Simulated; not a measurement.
# ClGe2H5: what the fields show

The calculation's input:

```
crystal:
  periodic: [false, false, false]
  atoms:
    - { symbol: Ge, position_ang: [0.0, 0.0, 0.0] }
    - { symbol: Ge, position_ang: [1.4273, 0.0, 2.1732] }
    - { symbol: H, position_ang: [0.0314, -0.4318, 2.6906] }
    - { symbol: H, position_ang: [2.4991, -0.9929, 2.6906] }
    - { symbol: H, position_ang: [1.7512, 1.4247, 2.6906] }
    - { symbol: H, position_ang: [1.7485, 0.0, 0.0731] }
    - { symbol: H, position_ang: [-0.73, 1.2648, -0.5162] }
    - { symbol: Cl, position_ang: [-1.0456, -1.8115, -0.7393] }
basis:
  gaussian: { orbitals: def2-SVP }
hamiltonian:
  xc: { name: BHLYP }
  dispersion: d4
relax:
  f_tol: 0.15
  max_steps: 25
  restrain:
    - { distance: [1, 5], at: 2.75, k: 30.0 }
    - { distance: [0, 1], at: 2.4, k: 30.0 }
    - { distance: [0, 5], at: 1.55, k: 30.0 }
output:
  orbitals: {}
```

Command:

```sh
dft run input.yaml --threads 2 --pin off --max-ram 3072MiB --backend cpu --events-out ev --progress --plain --runs-dir out
```

The fields are those of the run's last geometry, not of the input's.

Not at a stationary point (largest force 0.9 eV/Å).

Level of theory: RKS BHLYP-D4/def2-SVP.

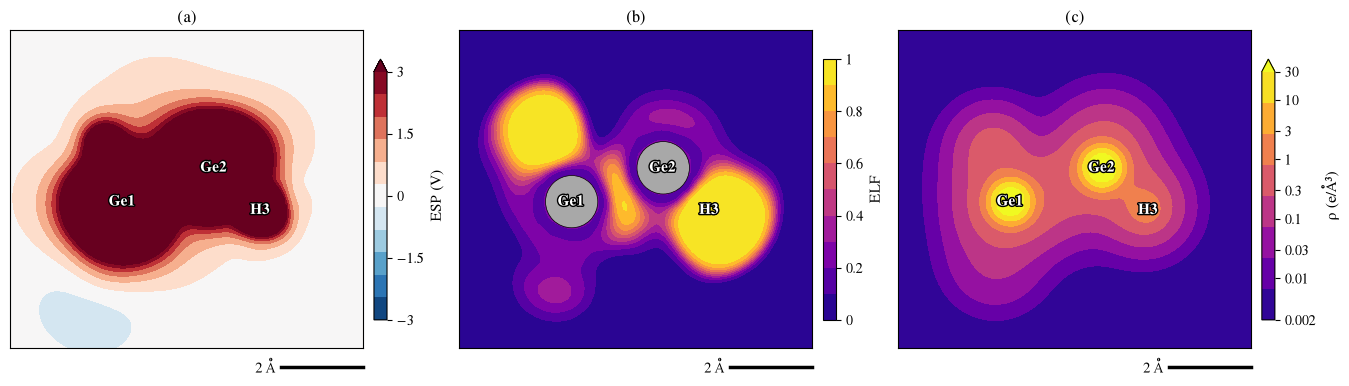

Figure 1. (a) molecular electrostatic potential; (b) ELF; (c) electron density on the plane of atoms Ge1, Ge2 and H3. Grey discs cover the atomic cores in the ELF map.

Question: Read the bonding off the picture.

Answer: The plane passes through Ge and H nuclei.
Ge–Ge (2.39 Å): ρ at the midpoint is about 0.61 e/Å³; the ELF peaks at about 0.85 between the atoms: a covalent bond.
Ge–H (1.53 Å): the density is about 1.1 e/Å³ at the midpoint; the ELF climbs to about 1 towards the hydrogen.
In this plane, outside the dense part of the molecule, the potential is most negative (−0.4 V) near Cl8, which lies off the plane.

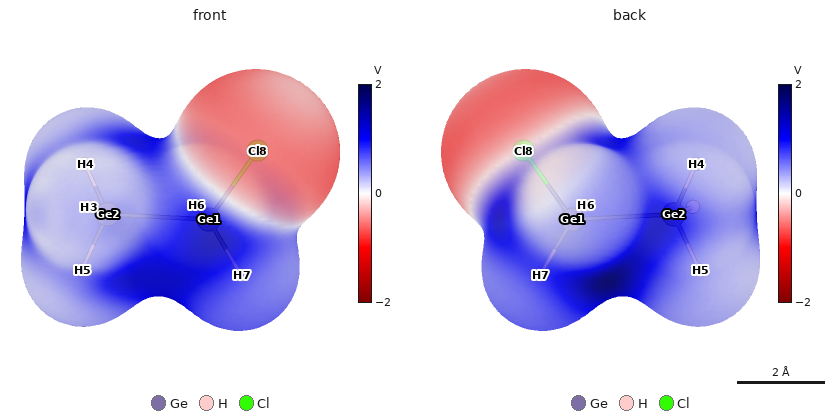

Figure 2. The electrostatic potential painted on the density surface at 0.002 e/bohr³, seen from the front and from behind; the colour scale runs from red (negative) to blue (positive).

Question: Where is the surface potential most negative and most positive?

Answer: The most negative region (about −0.6 V, or −14 kcal/mol for a unit charge) lies over Cl8, the most positive (about +1.8 V, or +42 kcal/mol for a unit charge) over Ge1.

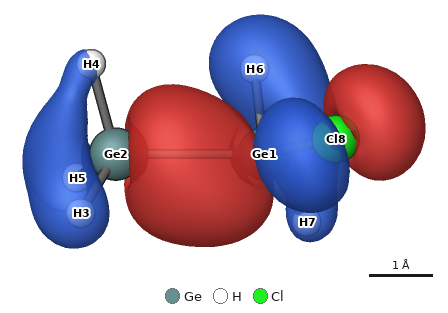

Figure 3. The HOMO at ±0.1 Å⁻³ᐟ² (blue and red are the two phases), seen from one side.

Question: Describe this orbital and give its energy.

Answer: It lies mainly on Ge2 (about 30 %), Ge1 (about 30 %), Cl8 (about 25 %) and H6 (about 10 %). Its energy is −8.82 eV.

A run of the BHLYP-D4/def2-SVP relaxation behind this (8 atoms in its input) took 22 s (wall time) on 2 threads of Arm Neoverse V1, with a peak memory of 0.27 GiB. The host was shared, and the program was a development build.
